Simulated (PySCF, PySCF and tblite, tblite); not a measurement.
# nido-B6H10 (vinyl for H, site d on B) (C₂H₁₂B₆): a path driven as a shift of bonds, and NMR exchange, part 2 of 3

PySCF and tblite. Atoms count from 0.

## Step 10: Shieldings, saddle of leg 1: PBE0/pcSseg-1

The job: settings as JSON, then the geometry in Å.

```
{"job": {"kind": "nmr", "xc": "PBE0", "basis": "pcSseg-1", "pop": false}, "charge": 0, "multiplicity": 1}
B     -0.661976    -1.403265     0.100838
B     -1.748127     0.003216     0.661802
B      0.329888     0.850240    -1.660660
B     -0.552986     1.793652     0.112807
B     -0.112244     0.140090     0.160758
B      0.175177    -0.860762    -1.240731
H     -0.971092    -2.446629     0.510816
H     -1.988474     0.130067     1.805929
H      1.413150     1.174714    -2.007034
H      0.150545     2.440864     0.812362
C      0.833820    -0.542332     1.249692
C      1.942787    -1.264888     1.044299
H      0.562883    -0.344548     2.281319
H      2.292549    -1.509988     0.055188
H      2.561072    -1.616746     1.858191
H      0.697634    -1.490157    -2.075741
H     -2.691687     0.006981    -0.046458
H     -1.644243     2.246365     0.029729
H     -0.126987     1.958233    -1.105073
H     -0.461689     0.734892    -2.548032
```

The log of the run:

```text
coarse grid: 16128 points
cycle   1  E = -231.9739965369  dE =  1.084e+00  |g| = 3.340e-01  |ddm| = 4.118e+00
cycle   2  E = -231.9667355607  dE =  7.261e-03  |g| = 3.928e-01  |ddm| = 1.014e+00
cycle   3  E = -232.0139374164  dE = -4.720e-02  |g| = 1.134e-01  |ddm| = 6.391e-01
cycle   4  E = -232.0170670587  dE = -3.130e-03  |g| = 3.551e-02  |ddm| = 1.325e-01
cycle   5  E = -232.0173834016  dE = -3.163e-04  |g| = 9.931e-03  |ddm| = 4.247e-02
cycle   6  E = -232.0174099733  dE = -2.657e-05  |g| = 2.229e-03  |ddm| = 1.306e-02
cycle   7  E = -232.0174114397  dE = -1.466e-06  |g| = 5.886e-04  |ddm| = 4.321e-03
final grid: 154128 points
cycle   8  E = -232.0557989911  dE = -5.807e-05  |g| = 8.372e-03  |ddm| = 6.753e-02
cycle   9  E = -232.0557883424  dE =  1.065e-05  |g| = 1.037e-02  |ddm| = 2.473e-02
cycle  10  E = -232.0558202377  dE = -3.190e-05  |g| = 1.876e-03  |ddm| = 1.535e-02
cycle  11  E = -232.0558211529  dE = -9.152e-07  |g| = 3.733e-04  |ddm| = 2.175e-03
cycle  12  E = -232.0558211864  dE = -3.347e-08  |g| = 1.173e-04  |ddm| = 4.903e-04
cycle  13  E = -232.0558211904  dE = -4.058e-09  |g| = 4.079e-05  |ddm| = 1.944e-04
cycle  14  E = -232.0558211910  dE = -5.334e-10  |g| = 1.081e-05  |ddm| = 7.065e-05
converged SCF energy = -232.0558211910

GIAO shielding tensors (ppm)
atom      isotropic    diamagn.    paramagn.     s11        s22        s33       span
  0 B       83.324     200.569    -117.244      7.502     72.043    170.428    162.926
  1 B       84.683     197.932    -113.249     57.163     64.610    132.277     75.114
  2 B      126.105     196.686     -70.581    104.042    120.290    153.983     49.941
  3 B      148.549     193.606     -45.057    118.768    151.773    175.106     56.337
  4 B       99.043     200.903    -101.860     59.123    109.128    128.877     69.754
  5 B        4.652     202.918    -198.267   -120.710    -23.944    158.609    279.319
  6 H       24.983      31.521      -6.538     19.519     26.939     28.491      8.973
  7 H       27.077      31.403      -4.326     23.549     27.553     30.128      6.579
  8 H       28.460      29.691      -1.231     24.817     27.385     33.178      8.361
  9 H       30.650      29.365       1.285     26.259     27.565     38.127     11.868
 10 C       56.674     259.829    -203.155    -46.788     64.461    152.349    199.138
 11 C       24.176     256.297    -232.121   -107.500     22.239    157.789    265.289
 12 H       26.533      33.395      -6.862     23.741     26.027     29.830      6.089
 13 H       26.742      32.638      -5.896     21.270     25.001     33.955     12.686
 14 H       25.232      29.296      -4.063     21.602     24.452     29.643      8.041
 15 H       20.224      31.198     -10.974      9.555     24.556     26.562     17.007
 16 H       28.373      30.513      -2.140     24.149     28.118     32.852      8.703
 17 H       29.764      27.641       2.123     26.177     28.796     34.318      8.141
 18 H       35.165      28.312       6.852     32.148     33.427     39.919      7.772
 19 H       30.152      28.750       1.402     24.346     28.974     37.137     12.792
```

It took 30 s on 1 thread of Arm Neoverse V1, shared host; peak memory 0.82 GiB.

Key values: HOMO -7.50 eV, LUMO -2.97 eV; dipole 3.24 D.

## Step 11: Shieldings, end: PBE0/pcSseg-1

The job: settings as JSON, then the geometry in Å.

```
{"job": {"kind": "nmr", "xc": "PBE0", "basis": "pcSseg-1", "pop": false}, "charge": 0, "multiplicity": 1}
B      0.179082    -1.707029     0.351160
B     -1.891563     0.637492     0.501239
B      0.328403     0.705914    -1.728724
B     -0.503088     1.734517     0.219321
B     -0.225034     0.012656     0.353889
B      0.067075    -0.892240    -1.124979
H     -0.393998    -2.635092     0.775710
H     -2.342432     0.606074     1.589809
H      1.464256     0.965795    -1.922632
H      0.014351     2.422671     1.021739
C      0.807948    -0.460945     1.342389
C      1.748030    -1.380390     0.698751
H      0.814054    -0.344894     2.416819
H      2.365834    -0.988977    -0.099637
H      2.322178    -2.041386     1.342443
H     -0.036745    -1.611568    -2.044434
H     -2.588454     0.199297    -0.342757
H     -1.746257     1.971573     0.147291
H     -0.031149     1.903627    -0.900319
H     -0.396478     0.980761    -2.619066
```

The log of the run:

```text
coarse grid: 16128 points
cycle   1  E = -232.0097735234  dE =  1.196e+00  |g| = 3.368e-01  |ddm| = 4.056e+00
cycle   2  E = -232.0121117877  dE = -2.338e-03  |g| = 3.514e-01  |ddm| = 9.062e-01
cycle   3  E = -232.0488261761  dE = -3.671e-02  |g| = 6.159e-02  |ddm| = 5.282e-01
cycle   4  E = -232.0497249695  dE = -8.988e-04  |g| = 3.164e-02  |ddm| = 1.090e-01
cycle   5  E = -232.0500111464  dE = -2.862e-04  |g| = 1.274e-02  |ddm| = 4.737e-02
cycle   6  E = -232.0500560351  dE = -4.489e-05  |g| = 2.233e-03  |ddm| = 1.547e-02
cycle   7  E = -232.0500574500  dE = -1.415e-06  |g| = 5.768e-04  |ddm| = 3.688e-03
final grid: 154128 points
cycle   8  E = -232.0877337919  dE = -7.482e-05  |g| = 8.484e-03  |ddm| = 6.823e-02
cycle   9  E = -232.0877260572  dE =  7.735e-06  |g| = 1.012e-02  |ddm| = 2.198e-02
cycle  10  E = -232.0877551902  dE = -2.913e-05  |g| = 1.393e-03  |ddm| = 1.266e-02
cycle  11  E = -232.0877557606  dE = -5.703e-07  |g| = 4.444e-04  |ddm| = 2.047e-03
cycle  12  E = -232.0877558141  dE = -5.348e-08  |g| = 1.289e-04  |ddm| = 6.349e-04
cycle  13  E = -232.0877558185  dE = -4.446e-09  |g| = 3.792e-05  |ddm| = 1.923e-04
cycle  14  E = -232.0877558189  dE = -3.747e-10  |g| = 1.288e-05  |ddm| = 6.394e-05
converged SCF energy = -232.0877558189

GIAO shielding tensors (ppm)
atom      isotropic    diamagn.    paramagn.     s11        s22        s33       span
  0 B      135.291     198.347     -63.056     99.419    129.591    176.862     77.443
  1 B      101.401     194.432     -93.031     69.783     97.452    136.968     67.185
  2 B       99.220     195.711     -96.491     77.890     84.418    135.352     57.462
  3 B      110.153     195.409     -85.256     84.206    115.936    130.316     46.110
  4 B       89.020     208.027    -119.008     43.944     87.707    135.408     91.464
  5 B       18.367     200.577    -182.211    -96.701     -0.426    152.227    248.928
  6 H       30.500      31.083      -0.584     26.413     26.565     38.522     12.109
  7 H       28.591      29.864      -1.273     25.524     27.475     32.773      7.249
  8 H       28.271      30.197      -1.926     25.046     27.122     32.646      7.601
  9 H       27.399      29.467      -2.068     24.745     26.884     30.568      5.823
 10 C       45.209     259.933    -214.724    -82.025     47.392    170.260    252.285
 11 C      129.022     257.360    -128.338     74.480    132.969    179.615    105.136
 12 H       25.533      33.437      -7.904     22.530     24.895     29.175      6.645
 13 H       30.045      33.362      -3.317     25.304     28.080     36.752     11.448
 14 H       28.922      30.432      -1.510     23.383     25.141     38.242     14.859
 15 H       20.847      30.092      -9.245     11.693     24.315     26.532     14.839
 16 H       28.094      29.728      -1.634     25.301     27.283     31.699      6.398
 17 H       33.261      26.373       6.888     28.567     33.453     37.762      9.196
 18 H       33.493      30.488       3.004     30.598     32.086     37.795      7.197
 19 H       27.406      29.556      -2.150     23.437     26.866     31.916      8.478
```

Run time: 29 s. Hardware: 1 thread of Arm Neoverse V1, shared host; peak memory 0.82 GiB.

This run: HOMO -7.65 eV, LUMO -2.32 eV; dipole 1.30 D.

## Step 12: Barriers, rates and exchange

The job: settings as JSON, then the geometry in Å.

```
{"job": {"charge": 0, "mult": 1, "kind": "path", "motion": "shift", "what": "move of a bridging hydrogen to the next edge", "atoms": [16, 0, 4], "drives": [{"terms": [["d", [16, 0], 1], ["d", [16, 4], -1]], "neg": true, "n": 14}], "study": "path", "level": {"kind": "nmr", "xc": "PBE0", "basis": "pcSseg-1"}, "fields": [250, 270, 700], "first": 4, "seed": 50, "refine": {"xc": "PBE0", "basis": "def2-SVP"}}, "charge": 0, "multiplicity": 1}
B     -1.396871    -1.151626    -0.383506
B     -1.573313     0.152400     0.712185
B      0.450557     0.786243    -1.249128
B     -0.651476     1.689005     0.170375
B      0.020599    -0.051140     0.262192
B     -0.186015    -0.835470    -1.420847
H     -1.824722    -2.195397    -0.048186
H     -2.185543     0.255780     1.704916
H      1.531731     1.087078    -1.602606
H     -0.041694     2.404448     0.882338
C      1.134776    -0.441322     1.305424
C      2.249504    -1.110061     1.037039
H      0.976157    -0.159902     2.343502
H      2.482559    -1.431949     0.034595
H      2.972637    -1.377826     1.793092
H      0.525524    -1.609518    -1.951399
H     -2.328085    -0.215975    -0.304406
H     -1.752510     2.105110    -0.036304
H     -0.175413     1.889016    -1.061528
H     -0.281406     0.266786    -2.188313
```

The log of the run:

```text
stationary points (kcal/mol above the start)
  n  kind          group   xTB      DFT    lowest mode
  0  minimum      C1       0.00     0.00      38.2
  1  saddle       C1      17.44    48.08    -144.1
  2  minimum      C1      -3.24    28.38     111.6

GFN2-xTB energies: T/K, barrier G, reaction G (kcal/mol), k forward, k back (1/s)
 150.00    16.86    -2.41   8.46e-13   2.61e-16
 200.00    16.78    -2.46   1.92e-06   3.91e-09
 250.00    16.68    -2.53     0.0136   8.44e-05
 298.15    16.57    -2.60       4.43     0.0553
 350.00    16.45    -2.68        392       8.34
 400.00    16.32    -2.76   1.01e+04        312
 500.00    16.07    -2.95   9.89e+05   5.08e+04

PBE0/pcSseg-1 + D3(BJ) energies: T/K, barrier G, reaction G (kcal/mol), k forward, k back (1/s)
 150.00    47.50    29.22   1.93e-57    7.1e-15
 200.00    47.42    29.16   6.33e-40   4.66e-08
 250.00    47.32    29.10   2.24e-29   0.000612
 298.15    47.21    29.03   1.54e-22      0.292
 350.00    47.09    28.95   2.89e-17       34.4
 400.00    46.96    28.86   1.83e-13   1.08e+03
 500.00    46.71    28.68      4e-08   1.37e+05
```

Barriers by level (kcal/mol; entropies in cal/(mol K)). Zero-point and thermal terms come from xTB in every row. ΔG‡ leaves symmetry out; the rate counts one path; effective ΔG‡, where given, is the barrier that would give that rate by Eyring's equation alone:

```csv
level,ΔE‡,with zero-point,ΔH‡,ΔS‡,ΔG‡ (298 K),ΔE of reaction,k at 298 K (1/s),effective ΔG‡
GFN2-xTB,17.44,16.93,17.29,2.4,16.57,-3.24,4.4,16.57
PBE0/pcSseg-1 + D3(BJ),48.08,47.57,47.93,2.4,47.21,28.38,1.5e-22,47.21
```

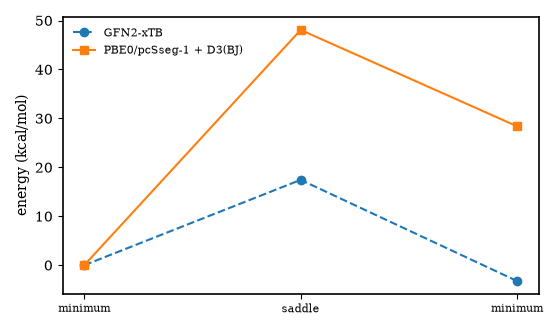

The xTB stationary points, at both levels.

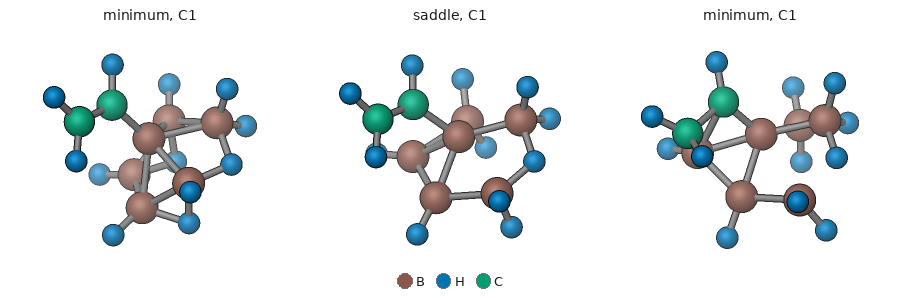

The stationary points in order.

Sites that the driver pairs across this motion, and where their lines would merge (no couplings; faster rotations or exchange between molecules can average them sooner):

```csv
nucleus,sites: shielding (ppm),proton frequency (MHz),spread (Hz),coalescence (K),lines at 298 K
13C,C11: 50.8; C11 (end): 129.0,700,13768,not given,–
11B,B1: 52.0; B1 (end): 101.4,700,11098,not given,–
11B,B0: 86.1; B0 (end): 135.3,700,11041,not given,–
11B,B5: 65.6; B5 (end): 18.4,700,10618,not given,–
11B,B4: 124.1; B4 (end): 89.0,700,7891,not given,–
1H,H19: 33.50; H19 (end): 27.41,700,4268,not given,–
1H,H17: 28.20; H17 (end): 33.26,700,3539,not given,–
1H,H15: 25.17; H15 (end): 20.85,700,3028,not given,–
```

A dash: the driver gave no coalescence for this row (it judged the minor form too scarce).

Rows that set an atom against itself at the end compare its shielding in the two forms.

## Step 13: Shieldings, start: PBE0/pcseg-1

The job: settings as JSON, then the geometry in Å.

```
{"job": {"kind": "nmr", "xc": "PBE0", "basis": "pcseg-1", "pop": false}, "charge": 0, "multiplicity": 1}
B     -1.396871    -1.151626    -0.383506
B     -1.573313     0.152400     0.712185
B      0.450557     0.786243    -1.249128
B     -0.651476     1.689005     0.170375
B      0.020599    -0.051140     0.262192
B     -0.186015    -0.835470    -1.420847
H     -1.824722    -2.195397    -0.048186
H     -2.185543     0.255780     1.704916
H      1.531731     1.087078    -1.602606
H     -0.041694     2.404448     0.882338
C      1.134776    -0.441322     1.305424
C      2.249504    -1.110061     1.037039
H      0.976157    -0.159902     2.343502
H      2.482559    -1.431949     0.034595
H      2.972637    -1.377826     1.793092
H      0.525524    -1.609518    -1.951399
H     -2.328085    -0.215975    -0.304406
H     -1.752510     2.105110    -0.036304
H     -0.175413     1.889016    -1.061528
H     -0.281406     0.266786    -2.188313
```

The log of the run:

```text
coarse grid: 16128 points
cycle   1  E = -232.0225211664  dE =  1.247e+00  |g| = 4.090e-01  |ddm| = 4.506e+00
cycle   2  E = -232.0062598788  dE =  1.626e-02  |g| = 4.796e-01  |ddm| = 1.423e+00
cycle   3  E = -232.0784681534  dE = -7.221e-02  |g| = 7.897e-02  |ddm| = 8.812e-01
cycle   4  E = -232.0798547147  dE = -1.387e-03  |g| = 3.921e-02  |ddm| = 1.178e-01
cycle   5  E = -232.0802314141  dE = -3.767e-04  |g| = 1.118e-02  |ddm| = 4.427e-02
cycle   6  E = -232.0802662498  dE = -3.484e-05  |g| = 2.838e-03  |ddm| = 1.551e-02
cycle   7  E = -232.0802688628  dE = -2.613e-06  |g| = 6.918e-04  |ddm| = 4.685e-03
final grid: 154128 points
cycle   8  E = -232.1167179932  dE = -4.990e-05  |g| = 8.010e-03  |ddm| = 5.945e-02
cycle   9  E = -232.1167100008  dE =  7.992e-06  |g| = 9.594e-03  |ddm| = 2.323e-02
cycle  10  E = -232.1167381750  dE = -2.817e-05  |g| = 1.677e-03  |ddm| = 1.398e-02
cycle  11  E = -232.1167389387  dE = -7.637e-07  |g| = 2.883e-04  |ddm| = 2.025e-03
cycle  12  E = -232.1167389585  dE = -1.978e-08  |g| = 9.951e-05  |ddm| = 4.302e-04
cycle  13  E = -232.1167389614  dE = -2.888e-09  |g| = 1.843e-05  |ddm| = 1.540e-04
cycle  14  E = -232.1167389614  dE = -8.777e-11  |g| = 9.278e-06  |ddm| = 4.194e-05
converged SCF energy = -232.1167389614

GIAO shielding tensors (ppm)
atom      isotropic    diamagn.    paramagn.     s11        s22        s33       span
  0 B       93.006     200.091    -107.085     60.859     70.030    148.129     87.270
  1 B       59.015     201.350    -142.335     15.769     41.192    120.083    104.314
  2 B       91.848     199.911    -108.063     37.606    101.789    136.149     98.543
  3 B      127.892     198.923     -71.031    103.160    130.479    150.036     46.876
  4 B      129.320     205.602     -76.282    109.573    124.454    153.933     44.360
  5 B       72.594     200.608    -128.014      9.855     64.400    143.528    133.673
  6 H       26.784      30.294      -3.510     25.244     26.637     28.471      3.227
  7 H       25.279      30.331      -5.052     21.732     25.717     28.387      6.655
  8 H       26.495      30.342      -3.847     23.725     25.422     30.338      6.614
  9 H       29.356      30.899      -1.544     25.573     27.005     35.489      9.916
 10 C       53.565     257.722    -204.156    -65.486     42.319    183.863    249.350
 11 C       63.180     257.002    -193.822    -51.533     68.725    172.349    223.883
 12 H       25.698      32.729      -7.031     23.212     24.077     29.807      6.595
 13 H       26.390      33.919      -7.528     22.204     25.014     31.953      9.749
 14 H       26.082      29.504      -3.422     23.129     24.990     30.127      6.998
 15 H       25.205      30.991      -5.786     22.362     25.578     27.675      5.313
 16 H       32.519      30.155       2.364     24.296     33.173     40.088     15.791
 17 H       28.333      29.182      -0.848     25.825     27.374     31.800      5.975
 18 H       33.902      30.254       3.647     28.595     34.760     38.350      9.754
 19 H       33.662      29.959       3.703     26.162     35.244     39.581     13.419
```

Wall time 22 s (1 thread of Arm Neoverse V1, shared host); peak memory 0.81 GiB.

In short: HOMO -7.30 eV, LUMO -2.28 eV; dipole 1.66 D.

## Step 14: Single-point energy, saddle of leg 1: PBE0/pcseg-1

The job: settings as JSON, then the geometry in Å.

```
{"job": {"kind": "sp", "xc": "PBE0", "basis": "pcseg-1", "pop": false}, "charge": 0, "multiplicity": 1}
B     -0.661976    -1.403265     0.100838
B     -1.748127     0.003216     0.661802
B      0.329888     0.850240    -1.660660
B     -0.552986     1.793652     0.112807
B     -0.112244     0.140090     0.160758
B      0.175177    -0.860762    -1.240731
H     -0.971092    -2.446629     0.510816
H     -1.988474     0.130067     1.805929
H      1.413150     1.174714    -2.007034
H      0.150545     2.440864     0.812362
C      0.833820    -0.542332     1.249692
C      1.942787    -1.264888     1.044299
H      0.562883    -0.344548     2.281319
H      2.292549    -1.509988     0.055188
H      2.561072    -1.616746     1.858191
H      0.697634    -1.490157    -2.075741
H     -2.691687     0.006981    -0.046458
H     -1.644243     2.246365     0.029729
H     -0.126987     1.958233    -1.105073
H     -0.461689     0.734892    -2.548032
```

The log of the run:

```text
coarse grid: 16128 points
cycle   1  E = -231.9611650396  dE =  1.094e+00  |g| = 3.132e-01  |ddm| = 4.583e+00
cycle   2  E = -231.9546552447  dE =  6.510e-03  |g| = 3.722e-01  |ddm| = 1.060e+00
cycle   3  E = -231.9981036692  dE = -4.345e-02  |g| = 1.046e-01  |ddm| = 6.787e-01
cycle   4  E = -232.0007890203  dE = -2.685e-03  |g| = 3.435e-02  |ddm| = 1.404e-01
cycle   5  E = -232.0010955354  dE = -3.065e-04  |g| = 9.310e-03  |ddm| = 4.649e-02
cycle   6  E = -232.0011195637  dE = -2.403e-05  |g| = 2.019e-03  |ddm| = 1.415e-02
cycle   7  E = -232.0011208262  dE = -1.263e-06  |g| = 5.060e-04  |ddm| = 4.462e-03
final grid: 154128 points
cycle   8  E = -232.0396902204  dE = -5.427e-05  |g| = 8.294e-03  |ddm| = 6.209e-02
cycle   9  E = -232.0396798731  dE =  1.035e-05  |g| = 1.025e-02  |ddm| = 2.627e-02
cycle  10  E = -232.0397117686  dE = -3.190e-05  |g| = 1.804e-03  |ddm| = 1.639e-02
cycle  11  E = -232.0397126393  dE = -8.707e-07  |g| = 3.406e-04  |ddm| = 2.334e-03
cycle  12  E = -232.0397126678  dE = -2.852e-08  |g| = 1.091e-04  |ddm| = 5.168e-04
cycle  13  E = -232.0397126714  dE = -3.591e-09  |g| = 4.021e-05  |ddm| = 2.161e-04
cycle  14  E = -232.0397126719  dE = -5.409e-10  |g| = 9.515e-06  |ddm| = 7.719e-05
converged SCF energy = -232.0397126719
```

Run time: 12 s. Hardware: 1 thread of Arm Neoverse V1, shared host; peak memory 0.64 GiB.

Key values: HOMO -7.51 eV, LUMO -2.97 eV; dipole 3.22 D.

[end of part 2 of 3]
